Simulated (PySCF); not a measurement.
**C4H7NSi: density, localisation and related maps**

Input

```
{"job": {"kind": "nmr", "xc": "PBE0", "basis": "pcSseg-1"}, "charge": 0, "multiplicity": 1}
N      2.235126    -0.608831    -0.493537
Si     0.824561    -0.316674     0.346585
C     -0.756967    -1.236933     0.178090
C     -1.675013    -0.277259    -0.061292
C     -1.401851     1.136953     0.084571
C     -0.117203     1.358833     0.277853
H      2.508913     0.019590    -1.605479
H      3.148883    -0.425317     0.179953
H      1.170364    -0.721480     1.865586
H     -0.966136    -2.328984    -0.143481
H     -2.711196    -0.489799    -0.368827
H     -2.132733     1.887630    -0.045191
H      0.225942     2.312990     0.323464
```

Command:

```sh
OMP_NUM_THREADS=1 python probes_run.py task.json out
```

Geometry: GFN2-xTB, normal-mode sample at 600 K.

All numbers below come from PySCF, PBE0/pcSseg-1, SCF density, gas phase, non-relativistic.

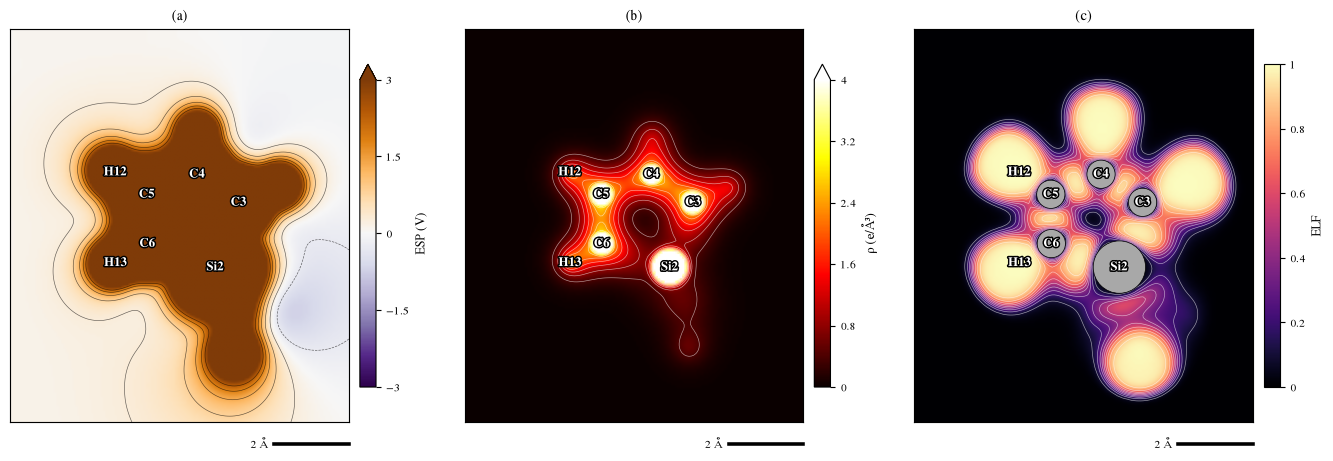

Figure 1. (a) electrostatic potential; (b) total electron density; (c) electron localisation function on the plane of atoms C3, Si2 and C6. Grey discs cover the atomic cores in the ELF map.

> Interpret the plot.

The section cuts through Si, C and H sites.
C–C (1.32 Å): ρ at the midpoint is about 2.4 e/Å³; the ELF peaks at about 0.95 between the atoms (a multiple bond).
C–Si (1.84 Å): ρ at the midpoint is about 1 e/Å³; the ELF peaks at about 0.95 between the atoms, as expected for a shared electron pair.
C–H (1.02 Å): the density is about 2.3 e/Å³ at the midpoint; the ELF climbs to about 1 towards the hydrogen, as it does in any bond to H; a covalent bond by its length.
C–C (1.45 Å): the density is about 1.9 e/Å³ at the midpoint; the ELF peaks at about 0.95 between the atoms (a covalent bond).
C–Si (1.92 Å): ρ is about 0.89 e/Å³ halfway; the ELF peaks at about 0.95 between the atoms (a shared electron pair).
In this plane, outside the dense part of the molecule, the potential is most negative (−0.7 V) near N1, which lies off the plane.

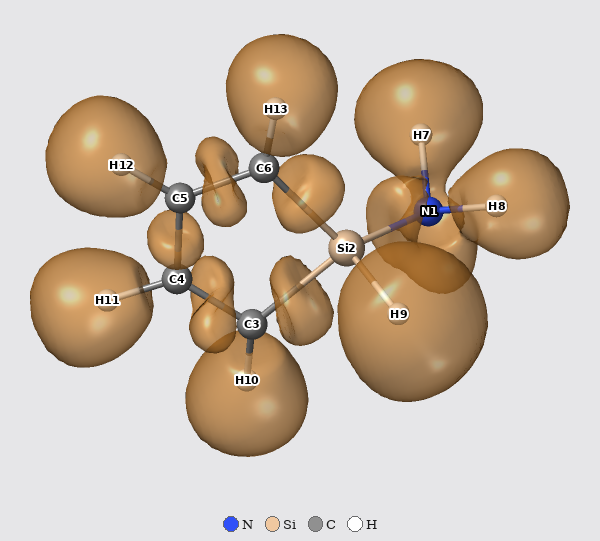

Figure 2. Isosurface of the electron localisation function at 0.8 (orange), seen at a tilt. Core shells and regions of very low density are left out.

> Identify the bonds, lone pairs and shells in this picture.

The surface consists of three regions between bonded C–C atoms (shared pairs), two regions between bonded C–Si atoms (shared pairs), five regions around hydrogen nuclei and one joined region spread over several atoms (H, N), in which their bonds and any lone pairs are merged. Profiles from the grid: N1···H7 (1.31 Å): the ELF climbs to about 1 towards the hydrogen.

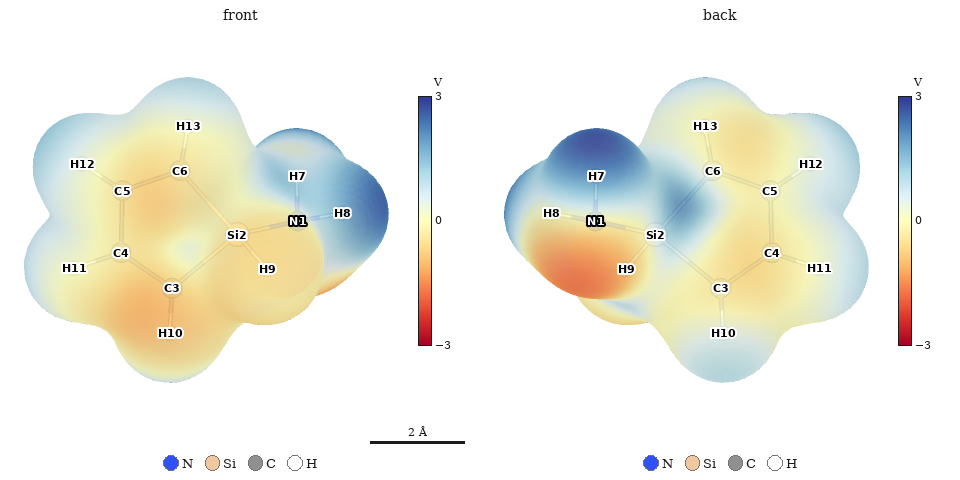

Figure 3. The electrostatic potential painted on the density surface at 0.004 e/bohr³, seen from the front and from behind; the colour scale runs from red (negative) to blue (positive).

> Which sites attract a positive test charge, and which a negative one?

A positive charge is drawn to the negative regions and a negative charge to the positive ones. The most negative region (about −1.7 V) lies over N1, the most positive (about +2.7 V) over H7. N1 is a likely acceptor of a hydrogen bond.

Time and hardware: the PBE0/pcSseg-1 NMR shielding run behind this (13 atoms in its input) took 19 s (wall time) on one thread of Arm Neoverse V1, with a peak memory of 0.7 GiB. The host was shared with other jobs.
